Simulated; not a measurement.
# H···CHO···H3Si (doublet): what the fields show

Input file:

```
crystal:
  periodic: [false, false, false]
  atoms:
    - {symbol: H, position_ang: [0.230069, -0.465309, -0.073274]}
    - {symbol: C, position_ang: [0.686772, -1.058686, -1.256018]}
    - {symbol: O, position_ang: [1.699532, -0.709977, -1.752290]}
    - {symbol: Si, position_ang: [-0.473870, 0.698981, 0.994470]}
    - {symbol: H, position_ang: [-0.165855, -1.521980, -1.810575]}
    - {symbol: H, position_ang: [0.577670, 1.085905, 1.970860]}
    - {symbol: H, position_ang: [-0.925373, 1.889687, 0.227265]}
    - {symbol: H, position_ang: [-1.628945, 0.081377, 1.699562]}
basis:
  gaussian: {orbitals: def2-TZVPP}
magnetization: {spin_polarized: true, initial_magnetization: 1}
hamiltonian: {xc: pbe0, dispersion: d4}
output: {orbitals: {seedname: orbitals}}
```

Launched as:

```sh
dft run in.yaml --threads 4 --pin off --events-out ev --progress --plain --max-ram 9574MiB
```

A transition-state structure; geometry: PBE0-D4/def2-TZVP.

These are results of UKS PBE0-D4/def2-TZVPP, not measurements.

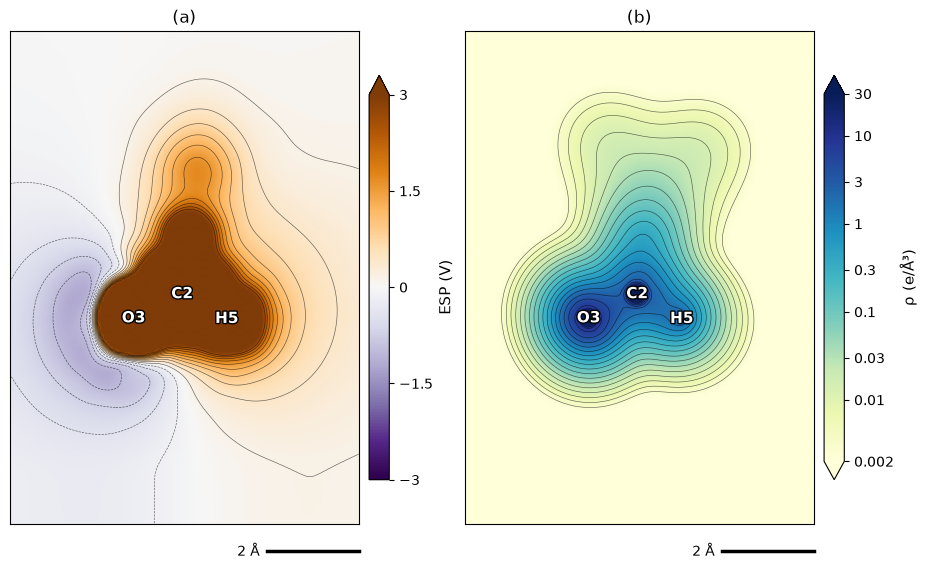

Figure 1. (a) electrostatic potential; (b) total electron density on the plane of atoms O3, C2 and H5.

Q: Describe what can be read from this map.

A: The plane passes through C, O and H nuclei. C–O (1.18 Å): ρ at the midpoint is about 3.6 e/Å³. C–H (1.12 Å): ρ is about 2 e/Å³ halfway. Outside the dense part of the complex the potential is most negative (−1.2 V) near O3.

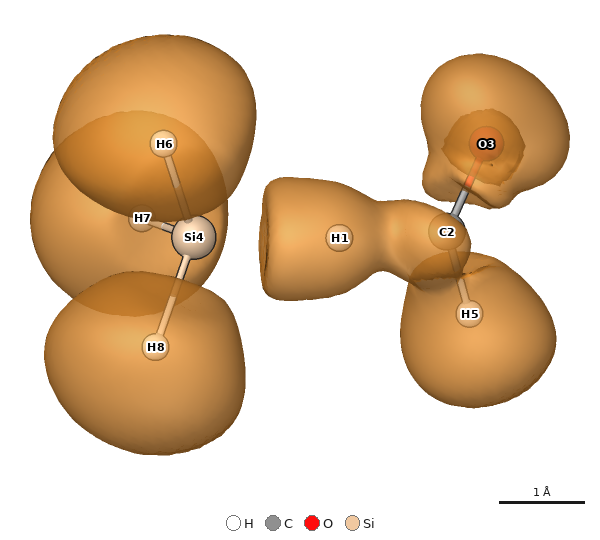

Figure 2. Isosurface of the electron localisation function at 0.75 (orange), seen at a tilt. Only the valence region is drawn (cores and ρ < 0.01 e/Å³ removed).

Q: Identify the bonds, lone pairs and shells in this picture.

A: The surface consists of three regions around hydrogen nuclei, one region on O in which the atom's valence shell and bonds are merged and one joined region spread over several atoms (C, H, Si), in which their bonds and any lone pairs are merged. Along the contacts the grid gives the following. C2···H1 (1.40 Å): the ELF climbs to about 1 towards the hydrogen, whose own shell it is. C–O (1.18 Å): the ELF peaks at about 0.85 between the atoms (a multiple bond).

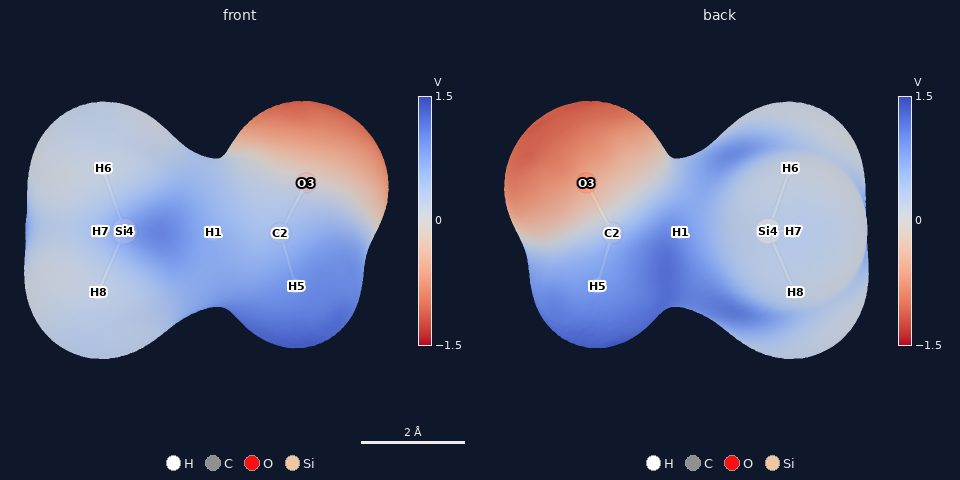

Figure 3. The molecular electrostatic potential painted on the density surface at 0.002 e/bohr³, seen from the front and from behind; red is negative and blue positive.

Q: Describe the electrostatic potential map.

A: The most negative region (about −1.1 V) lies over O3, the most positive (about +1.3 V) over H5. O3 is a likely acceptor of a hydrogen bond.

Cost: a run of the PBE0-D4/def2-TZVPP calculation behind this (8 atoms in its input) took 3.5 s (wall time) on 4 threads of Intel Xeon at 2.5 GHz. The host was shared, so the time is rough. The program was a development build.
